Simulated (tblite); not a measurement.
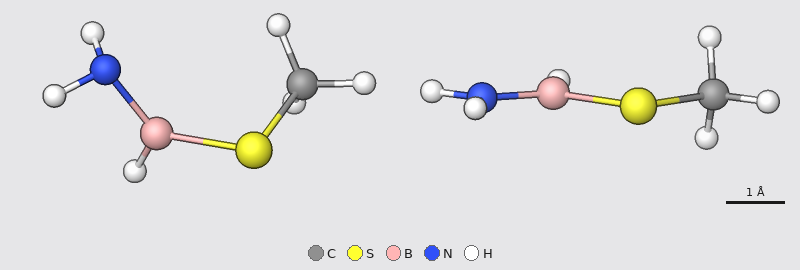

Two geometries of CH6BNS, drawn at one scale. One is the start of a relaxation, the other its converged end. The picture is a ball-and-stick view, seen at a tilt.

These are results of GFN2-xTB geometry optimisation, gas phase in tblite, not measurements. 

**Which one is relaxed?**

The right one is the relaxed one. The largest move after the best rigid fit is that of an H atom, 1.68 Å. By element the largest moves are H 1.68 Å, S 0.82 Å, B 0.73 Å, N 0.65 Å, C 0.26 Å. Some distances before and after: B–N 1.529 → 1.384 Å, B–S 1.866 → 1.802 Å, H–N 1.045 → 1.006 Å, C–H 1.118 → 1.085 Å. Among the angles between lasting bonds that change: B–N–H 106.5° → 123.1°, B–N–H 107.8° → 123.8°, C–S–B 94.8° → 101.4°. Groups turn about B–S by about 90°. Over 108 geometry steps the energy falls by 39.0 kcal/mol.

Run time: the GFN2-xTB geometry optimisation behind this (10 atoms in its input) took 1.1 s of wall time on one thread of Intel Xeon at 2.5 GHz, with a peak memory of 0.18 GiB. The host was shared, so the time is rough.
